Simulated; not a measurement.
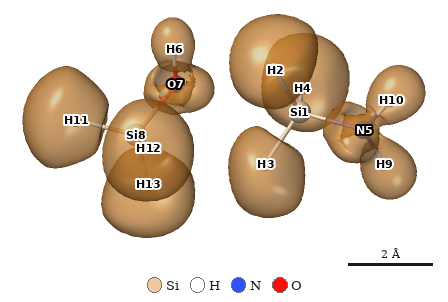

H₅NSi···H₄OSi. Isosurface of the ELF at 0.8 (orange), seen across its widest extent. Only the valence region is drawn (cores and ρ < 0.01 e/Å³ removed).

The reactant side of a reaction path; geometry: PBE0-D4/def2-TZVP.

All numbers below come from RKS PBE0-D4/def2-TZVPP.

```tsv
atom	x (Å)	y (Å)	z (Å)
Si	-0.4997	0.8040	1.0397
H	0.6574	0.0351	1.5687
H	-0.3335	1.0982	-0.4064
H	-1.7248	-0.0274	1.2135
N	-0.5095	2.3204	1.8605
H	0.4417	-2.3245	0.0934
O	-0.0543	-1.8523	-0.5766
Si	0.7308	-1.4563	-1.9742
H	-1.1044	3.0605	1.5234
H	-0.4573	2.3419	2.8665
H	1.2186	-2.6744	-2.6781
H	1.8992	-0.5721	-1.7166
H	-0.2645	-0.7530	-2.8139
```

Question: Where are the electrons localised?

Answer: The surface consists of six regions around hydrogen nuclei, one joined region spread over several atoms (H, N), in which their bonds and any lone pairs are merged and one joined region spread over several atoms (H, O), in which their bonds and any lone pairs are merged.

Values along some short contacts:
Si1···O7 (3.14 Å): the ELF dips to about 0 between them. Si–O (1.65 Å): the ELF peaks at about 0.90 between the atoms, as expected for a shared but strongly polarised pair.

The PBE0-D4/def2-TZVPP run behind this (13 atoms in its input) took 2.1 s (wall time) on 8 threads of Intel Xeon Platinum 8259CL. Command: `dft run in.yaml --threads 8 --pin off --events-out ev --progress --plain --max-ram 19148MiB`. The host was shared, so the time is rough. The program was a development build.
